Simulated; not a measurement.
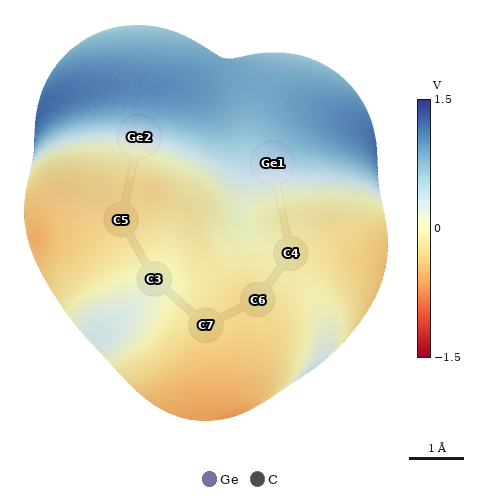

C5Ge2. The electrostatic potential painted on the density surface at 0.002 e/bohr³, seen at a tilt; red is negative and blue positive.

Geometry: r2SCAN-D4/def2-SVP.

These are results of an electronic-structure code, RKS PBE0-D4/def2-TZVP, not measurements.

```yaml
atoms:
  - { symbol: Ge, position_ang: [2.0177, -1.1244, 0.1820] }
  - { symbol: Ge, position_ang: [-0.5666, -2.2462, 0.0418] }
  - { symbol: C, position_ang: [-1.4041, 0.5005, -0.1165] }
  - { symbol: C, position_ang: [1.6660, 0.6571, 0.0929] }
  - { symbol: C, position_ang: [-1.6181, -0.7686, -0.0855] }
  - { symbol: C, position_ang: [0.5989, 1.3700, -0.0077] }
  - { symbol: C, position_ang: [-0.6938, 1.6116, -0.1070] }
```

### Where is the surface potential most negative and most positive?

The most negative region (about −0.6 V) lies over C7, the most positive (about +1.2 V) over Ge1 and Ge2.

Run time: the PBE0-D4/def2-TZVP single point behind this (7 atoms in its input) took 8.5 s on 4 threads of Arm Neoverse V1. Command: `dft run in.yaml --threads 4 --pin off --events-out ev --progress --plain --max-ram 4787MiB`. The host was shared with other jobs. The program was a development build.
